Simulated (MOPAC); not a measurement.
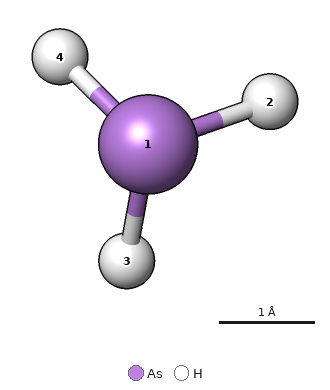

Figure 1. The structure as given in the input (ball-and-stick view, seen on its broad side; atoms are numbered from 1 in the order of the input). Bond lengths as drawn: As–H 1.54 Å.

## Run report: AsH3, frequency calculation

The run: frequency calculation of AsH3. Method and program: MNDO, closed shell (MOPAC 23.2.5).

The geometry was optimised with MNDO.

## Output
```
MOPAC v23.2.5
MNDO CALCULATION RESULTS

 *  MNDO       - The MNDO Hamiltonian to be used
 *  SINGLET    - SPIN STATE DEFINED AS A SINGLET
 *  FORCE      - FORCE CALCULATION SPECIFIED
 *  THREADS=1  - MULTI-THREADING NOT USED
 *  AUX        - OUTPUT AUXILIARY INFORMATION
 *  THERMO     - THERMODYNAMIC QUANTITIES TO BE CALCULATED
MNDO THERMO FORCE SINGLET AUX(PRECISION=6) T=10M THREADS=1
 MNDO frequencies
 [AsH3]
   ATOM   CHEMICAL          X               Y               Z
  NUMBER   SYMBOL      (ANGSTROMS)     (ANGSTROMS)     (ANGSTROMS)

     1      As         -0.21992000  *   0.47159400  *  -0.36076500  *
     2       H          0.33605100  *   0.67315000  *   1.06417500  *
     3       H         -1.11420300  *  -0.72249800  *   0.03240200  *
     4       H          0.95776900  *  -0.41293100  *  -0.81993700  *

          CARTESIAN COORDINATES

    NO.       ATOM           X           Y           Z

     1        As         -0.2199      0.4716     -0.3608
     2         H          0.3361      0.6732      1.0642
     3         H         -1.1142     -0.7225      0.0324
     4         H          0.9578     -0.4129     -0.8199

           Empirical Formula: H3 As  =     4 atoms

      MOLECULAR POINT GROUP   :   C3v

 SINGLET STATE CALCULATION

      RHF CALCULATION, NO. OF DOUBLY OCCUPIED LEVELS = 4

          HEAT OF FORMATION =       4.234607 KCALS/MOLE

          CARTESIAN COORDINATE DERIVATIVES

   NUMBER  ATOM         X            Y            Z

     1      As      0.004063    -0.001884     0.002661
     2       H     -0.001712     0.001115    -0.003105
     3       H      0.000806    -0.002946     0.003459
     4       H     -0.003157     0.003714    -0.003015

 DIPOLE           X         Y         Z       TOTAL
 POINT-CHG.     0.253     0.273     0.296     0.475
 HYBRID         0.871     0.938     1.017     1.635
 SUM            1.124     1.211     1.313     2.110

          GRADIENT NORM =   0.00975

          MOLECULAR WEIGHT =   77.95

          ROTATIONAL CONSTANTS IN CM(-1)

          A =    3.71349377   B =    3.71320564   C =    3.26946797

           PRINCIPAL MOMENTS OF INERTIA IN UNITS OF 10**(-40)*GRAM-CM**2

          A =        7.5381   B =        7.5387   C =        8.5619

          ORIENTATION OF MOLECULE IN FORCE CALCULATION

    NO.       ATOM         X         Y         Z

     1         As      -0.0170   -0.0183   -0.0198
     2          H       1.5258   -0.0183   -0.0198
     3          H      -0.1321    1.5202   -0.0198
     4          H      -0.1322   -0.1423    1.5136

    FIRST DERIVATIVES WILL BE USED IN THE CALCULATION OF SECOND DERIVATIVES

          ESTIMATED TIME TO COMPLETE CALCULATION =        0.09 SECONDS

    FOR POINT-GROUP C3v  THERE ARE   6 UNIQUE SYMMETRY FUNCTIONS.

 STEP:   1 TIME =     0.00 SECS, INTEGRAL =      0.00 TIME LEFT:    599.99
 STEP:   2 TIME =     0.00 SECS, INTEGRAL =      0.00 TIME LEFT:    599.99
 STEP:   3 TIME =     0.00 SECS, INTEGRAL =      0.01 TIME LEFT:    599.99
 STEP:   4 TIME =     0.00 SECS, INTEGRAL =      0.01 TIME LEFT:    599.98
 STEP:   5 TIME =     0.00 SECS, INTEGRAL =      0.01 TIME LEFT:    599.98
 STEP:   6 TIME =     0.00 SECS, INTEGRAL =      0.01 TIME LEFT:    599.98
 STEP:   7                       INTEGRAL =      0.01 TIME LEFT:    599.98
 STEP:   8                       INTEGRAL =      0.01 TIME LEFT:    599.98
 STEP:   9                       INTEGRAL =      0.01 TIME LEFT:    599.98
 STEP:  10                       INTEGRAL =      0.01 TIME LEFT:    599.98
 STEP:  11                       INTEGRAL =      0.01 TIME LEFT:    599.98
 STEP:  12                       INTEGRAL =      0.01 TIME LEFT:    599.98

(To convert to Hartree/Bohr^2, multiply by (10^(-21) x N x a0^2)/(4.184 x 627.51) =  0.0642)

           FORCE MATRIX IN MILLIDYNES/ANGSTROM

                 As  1       H  2       H  3       H  4
 ------------------------------------------------------
    As    1   5.979879
     H    2   2.999351   3.035367
     H    3   2.999501   0.245133   3.035367
     H    4   2.999496   0.244659   0.244659   3.035367

          HEAT OF FORMATION =       4.234607 KCALS/MOLE

          ZERO POINT ENERGY      13.628 KCAL/MOL

           NORMAL COORDINATE ANALYSIS (Total motion = 1 Angstrom)

   Root No.       1         2         3         4         5         6

                 1 A1      1 E       1 E       2 E       2 E       2 A1

                 904.4     911.9     911.9    2260.8    2260.8    2283.0

           1   -0.0060    0.0048   -0.0020    0.0028   -0.0071   -0.0037
           2   -0.0065   -0.0003    0.0050   -0.0069    0.0004   -0.0039
           3   -0.0070   -0.0038   -0.0029    0.0039    0.0058   -0.0043
           4    0.0016   -0.0003    0.0002   -0.1988    0.4953    0.3310
           5    0.2234   -0.2611   -0.2268   -0.0027   -0.0034   -0.0050
           6    0.2423   -0.0402    0.3291    0.0039   -0.0006   -0.0054
           7    0.2227   -0.2881   -0.1891   -0.0392    0.0008   -0.0297
           8    0.0182   -0.0216   -0.0145    0.4942   -0.0615    0.3297
           9    0.2422    0.3037   -0.1296   -0.0015    0.0040   -0.0054
          10    0.2227   -0.0647    0.3397    0.0262    0.0315   -0.0297
          11    0.2400    0.3031   -0.1313    0.0224    0.0388   -0.0320
          12    0.0377    0.0200    0.0150   -0.2950   -0.4311    0.3282

           MASS-WEIGHTED COORDINATE ANALYSIS (NORMAL COORDINATES)

   Root No.       1         2         3         4         5         6

                 1 A1      1 E       1 E       2 E       2 E       2 A1

                 904.4     911.9     911.9    2260.8    2260.8    2283.0

           1   -0.0895    0.0698   -0.0296    0.0399   -0.0919   -0.0546
           2   -0.0965   -0.0040    0.0732   -0.0968    0.0045   -0.0589
           3   -0.1046   -0.0560   -0.0422    0.0551    0.0745   -0.0639
           4    0.0027   -0.0005    0.0003   -0.3230    0.7436    0.5742
           5    0.3859   -0.4447   -0.3844   -0.0043   -0.0051   -0.0087
           6    0.4184   -0.0684    0.5577    0.0063   -0.0009   -0.0094
           7    0.3846   -0.4908   -0.3206   -0.0637    0.0012   -0.0515
           8    0.0313   -0.0368   -0.0245    0.8029   -0.0923    0.5719
           9    0.4183    0.5173   -0.2197   -0.0024    0.0059   -0.0094
          10    0.3846   -0.1102    0.5757    0.0426    0.0473   -0.0515
          11    0.4144    0.5162   -0.2224    0.0363    0.0583   -0.0555
          12    0.0651    0.0341    0.0254   -0.4793   -0.6472    0.5693

          DESCRIPTION OF VIBRATIONS

 VIBRATION          1    1A1         ATOM PAIR     ENERGY CONTRIBUTION    RADIAL
 FREQUENCY           904.39         As1 -- H 2         +33.3% ( 41.7%)      1.7%
 TRANSITION DIPOLE   0.0863         As1 -- H 4         +33.3% ( 41.7%)      1.7%
 TRAVEL (Ang.)       0.4447         As1 -- H 3         +33.3% ( 41.7%)      1.6%
 REDUCED MASS        0.3771
 EFFECTIVE MASS      1.5999
 FORCE CONSTANT      0.1817

 VIBRATION          3    1E          ATOM PAIR     ENERGY CONTRIBUTION    RADIAL
 FREQUENCY           911.92         As1 -- H 2         +46.9% ( 49.3%)      0.2%
 TRANSITION DIPOLE   0.0754         As1 -- H 4         +38.7% ( 44.8%)      0.5%
 TRAVEL (Ang.)       0.4372         As1 -- H 3         +14.3% ( 27.3%)      4.6%
 REDUCED MASS        0.3869
 EFFECTIVE MASS      1.1753
 FORCE CONSTANT      0.1896

 VIBRATION          5    2E          ATOM PAIR     ENERGY CONTRIBUTION    RADIAL
 FREQUENCY          2260.84         As1 -- H 2         +56.1% ( 75.2%)     99.2%
 TRANSITION DIPOLE   0.3853         As1 -- H 4         +43.0% ( 65.9%)     98.7%
 TRAVEL (Ang.)       0.2431         As1 -- H 3          +0.9% (  9.4%)     47.1%
 REDUCED MASS        0.5046
 EFFECTIVE MASS      1.2357
 FORCE CONSTANT      1.5195

 VIBRATION          6    2A1         ATOM PAIR     ENERGY CONTRIBUTION    RADIAL
 FREQUENCY          2283.04         As1 -- H 2         +33.3% ( 57.3%)     98.6%
 TRANSITION DIPOLE   0.3525         As1 -- H 3         +33.3% ( 57.3%)     98.6%
 TRAVEL (Ang.)       0.2959         As1 -- H 4         +33.3% ( 57.3%)     98.6%
 REDUCED MASS        0.3372
 EFFECTIVE MASS      1.1789
 FORCE CONSTANT      1.0356

      SYMMETRY NUMBER FOR POINT-GROUP C3v =  3

          SYSTEM IS A GROUND STATE

 [AsH3]
 MNDO frequencies

          MOLECULE IS NOT LINEAR

          THERE ARE  6 GENUINE VIBRATIONS IN THIS SYSTEM
          THIS THERMODYNAMICS CALCULATION IS LIMITED TO
          MOLECULES WHICH HAVE NO INTERNAL ROTATIONS

                    CALCULATED THERMODYNAMIC PROPERTIES
                                          *
   TEMP. (K)   PARTITION FUNCTION   H.O.F.    ENTHALPY  HEAT CAPACITY ENTROPY
                                   KCAL/MOL   CAL/MOLE    CAL/K/MOL  CAL/K/MOL

 298.00  VIB.     0.1038D+01                    98.2242     1.4728     0.4041
         ROT.     0.2623D+03                   888.2803     2.9808    14.0485
         INT.     0.2723D+03                   986.5046     4.4536    14.4525
         TRA.     0.6653D+27                  1480.4672     4.9680    38.9731
         TOT.                        4.235    2466.9717     9.4216    53.4256

 200.00  VIB.     0.1004D+01                    11.2637     0.3690     0.0649
         ROT.     0.1442D+03                   596.1613     2.9808    12.8598
         INT.     0.1448D+03                   607.4249     3.3498    12.9247
         TRA.     0.3658D+27                   993.6021     4.9680    36.9919
         TOT.                        3.369    1601.0271     8.3178    49.9166

 210.00  VIB.     0.1006D+01                    15.3897     0.4576     0.0850
         ROT.     0.1552D+03                   625.9693     2.9808    13.0052
         INT.     0.1561D+03                   641.3590     3.4384    13.0902
         TRA.     0.3936D+27                  1043.2822     4.9680    37.2343
         TOT.                        3.452    1684.6413     8.4064    50.3246

 220.00  VIB.     0.1008D+01                    20.4432     0.5543     0.1085
         ROT.     0.1664D+03                   655.7774     2.9808    13.1439
         INT.     0.1677D+03                   676.2206     3.5352    13.2524
         TRA.     0.4220D+27                  1092.9623     4.9680    37.4654
         TOT.                        3.537    1769.1830     8.5032    50.7178

 230.00  VIB.     0.1010D+01                    26.5002     0.6581     0.1354
         ROT.     0.1778D+03                   685.5855     2.9808    13.2764
         INT.     0.1797D+03                   712.0856     3.6389    13.4118
         TRA.     0.4511D+27                  1142.6424     4.9680    37.6863
         TOT.                        3.622    1854.7281     8.6069    51.0981

 240.00  VIB.     0.1013D+01                    33.6258     0.7679     0.1657
         ROT.     0.1896D+03                   715.3935     2.9808    13.4032
         INT.     0.1920D+03                   749.0193     3.7487    13.5690
         TRA.     0.4808D+27                  1192.3226     4.9680    37.8977
         TOT.                        3.709    1941.3419     8.7167    51.4667

 250.00  VIB.     0.1016D+01                    41.8745     0.8826     0.1994
         ROT.     0.2015D+03                   745.2016     2.9808    13.5249
         INT.     0.2048D+03                   787.0761     3.8634    13.7243
         TRA.     0.5112D+27                  1242.0027     4.9680    38.1005
         TOT.                        3.797    2029.0788     8.8314    51.8248

 260.00  VIB.     0.1020D+01                    51.2905     1.0012     0.2363
         ROT.     0.2138D+03                   775.0097     2.9808    13.6418
         INT.     0.2180D+03                   826.3002     3.9820    13.8781
         TRA.     0.5422D+27                  1291.6828     4.9680    38.2954
         TOT.                        3.886    2117.9829     8.9500    52.1735

 270.00  VIB.     0.1024D+01                    61.9084     1.1228     0.2764
         ROT.     0.2262D+03                   804.8177     2.9808    13.7543
         INT.     0.2316D+03                   866.7262     4.1036    14.0307
         TRA.     0.5738D+27                  1341.3629     4.9680    38.4829
         TOT.                        3.976    2208.0890     9.0716    52.5136

 280.00  VIB.     0.1029D+01                    73.7541     1.2466     0.3194
         ROT.     0.2389D+03                   834.6258     2.9808    13.8627
         INT.     0.2457D+03                   908.3799     4.2274    14.1822
         TRA.     0.6059D+27                  1391.0430     4.9680    38.6635
         TOT.                        4.067    2299.4229     9.1954    52.8457

 290.00  VIB.     0.1034D+01                    86.8458     1.3719     0.3654
         ROT.     0.2518D+03                   864.4339     2.9808    13.9673
         INT.     0.2603D+03                   951.2797     4.3527    14.3327
         TRA.     0.6387D+27                  1440.7231     4.9680    38.8379
         TOT.                        4.160    2392.0028     9.3207    53.1706

 300.00  VIB.     0.1039D+01                   101.1951     1.4980     0.4140
         ROT.     0.2649D+03                   894.2419     2.9808    14.0684
         INT.     0.2754D+03                   995.4370     4.4788    14.4824
         TRA.     0.6720D+27                  1490.4032     4.9680    39.0063
         TOT.                        4.253    2485.8402     9.4469    53.4887

 310.00  VIB.     0.1045D+01                   116.8077     1.6245     0.4652
         ROT.     0.2783D+03                   924.0500     2.9808    14.1661
         INT.     0.2909D+03                  1040.8577     4.6053    14.6313
         TRA.     0.7059D+27                  1540.0833     4.9680    39.1692
         TOT.                        4.349    2580.9410     9.5733    53.8005

 320.00  VIB.     0.1052D+01                   133.6850     1.7509     0.5188
         ROT.     0.2919D+03                   953.8580     2.9808    14.2608
         INT.     0.3071D+03                  1087.5431     4.7317    14.7795
         TRA.     0.7403D+27                  1589.7634     4.9680    39.3269
         TOT.                        4.445    2677.3065     9.6997    54.1064

 330.00  VIB.     0.1059D+01                   151.8243     1.8769     0.5746
         ROT.     0.3057D+03                   983.6661     2.9808    14.3525
         INT.     0.3238D+03                  1135.4904     4.8577    14.9271
         TRA.     0.7753D+27                  1639.4435     4.9680    39.4798
         TOT.                        4.543    2774.9339     9.8257    54.4068

 340.00  VIB.     0.1067D+01                   171.2198     2.0021     0.6325
         ROT.     0.3197D+03                  1013.4742     2.9808    14.4415
         INT.     0.3411D+03                  1184.6939     4.9829    15.0739
         TRA.     0.8108D+27                  1689.1236     4.9680    39.6281
         TOT.                        4.641    2873.8176     9.9509    54.7020

 350.00  VIB.     0.1075D+01                   191.8634     2.1264     0.6923
         ROT.     0.3339D+03                  1043.2822     2.9808    14.5279
         INT.     0.3590D+03                  1235.1456     5.1073    15.2202
         TRA.     0.8468D+27                  1738.8037     4.9680    39.7721
         TOT.                        4.742    2973.9493    10.0753    54.9923

 360.00  VIB.     0.1084D+01                   213.7452     2.2497     0.7539
         ROT.     0.3483D+03                  1073.0903     2.9808    14.6119
         INT.     0.3775D+03                  1286.8355     5.2305    15.3658
         TRA.     0.8834D+27                  1788.4838     4.9680    39.9121
         TOT.                        4.843    3075.3193    10.1985    55.2778

 370.00  VIB.     0.1093D+01                   236.8539     2.3718     0.8172
         ROT.     0.3629D+03                  1102.8984     2.9808    14.6935
         INT.     0.3967D+03                  1339.7522     5.3526    15.5108
         TRA.     0.9204D+27                  1838.1639     4.9680    40.0482
         TOT.                        4.946    3177.9162    10.3206    55.5589

 380.00  VIB.     0.1103D+01                   261.1773     2.4927     0.8821
         ROT.     0.3777D+03                  1132.7064     2.9808    14.7730
         INT.     0.4166D+03                  1393.8837     5.4735    15.6551
         TRA.     0.9580D+27                  1887.8440     4.9680    40.1807
         TOT.                        5.049    3281.7278    10.4415    55.8358

 390.00  VIB.     0.1113D+01                   286.7026     2.6122     0.9484
         ROT.     0.3927D+03                  1162.5145     2.9808    14.8504
         INT.     0.4372D+03                  1449.2171     5.5930    15.7988
         TRA.     0.9961D+27                  1937.5242     4.9680    40.3097
         TOT.                        5.154    3386.7413    10.5610    56.1086

 400.00  VIB.     0.1124D+01                   313.4168     2.7304     1.0160
         ROT.     0.4079D+03                  1192.3226     2.9808    14.9259
         INT.     0.4585D+03                  1505.7393     5.7112    15.9419
         TRA.     0.1035D+28                  1987.2043     4.9680    40.4355
         TOT.                        5.261    3492.9436    10.6792    56.3774

   *: NOTE: HEATS OF FORMATION ARE RELATIVE TO THE
            ELEMENTS IN THEIR STANDARD STATE AT 298K
              (=  Standard Enthalpy of Formation).

            Hvib:  Zero-point energy is not included.
                   frequencies of less than zero cm-1 are not included.
            Hrot = (3/2)RT
            Htra = (3/2)RT + pV = (5/2)RT

            Heat capacity is Cp, not Cv

           FORCE CONSTANT IN CARTESIAN COORDINATES (Millidynes/A)

    ATOM   CHEMICAL       X               Y               Z
   NUMBER   SYMBOL  FORCE CONSTANT  FORCE CONSTANT  FORCE CONSTANT

      1      As        3.453109        3.452506        3.451737
      2       H        3.015319        0.244087        0.242170
      3       H        0.262755        2.996660        0.242161
      4       H        0.262693        0.264109        2.974774

 *                    *
 * JOB ENDED NORMALLY *
 *                    *

 TOTAL JOB TIME:             0.04 SECONDS

 == MOPAC DONE ==
```

This output came from the following input.

## Input (job.mop)
```
MNDO THERMO FORCE SINGLET AUX(PRECISION=6) T=10M THREADS=1
MNDO frequencies
[AsH3]
As    -0.219920 +1     0.471594 +1    -0.360765 +1
H      0.336051 +1     0.673150 +1     1.064175 +1
H     -1.114203 +1    -0.722498 +1     0.032402 +1
H      0.957769 +1    -0.412931 +1    -0.819937 +1
```

Command:
```bash
mopac job.mop
```

## Key numbers

```json
{"quantity": "outcome", "value": "converged"}
{"quantity": "heat of formation", "value": "4.23 kcal/mol"}
{"quantity": "basis functions", "value": "7"}
{"quantity": "zero-point energy", "value": "0.021718 hartree"}
{"quantity": "wavenumbers, lowest and highest", "value": "904 and 2283 cm⁻¹"}
{"quantity": "hardware", "value": "1 thread of Arm Neoverse N1, 16 GiB of memory available, shared host"}
{"quantity": "peak memory", "value": "0.07 GiB"}
```

## Remarks

MOPAC's energies along a path are heats of formation.
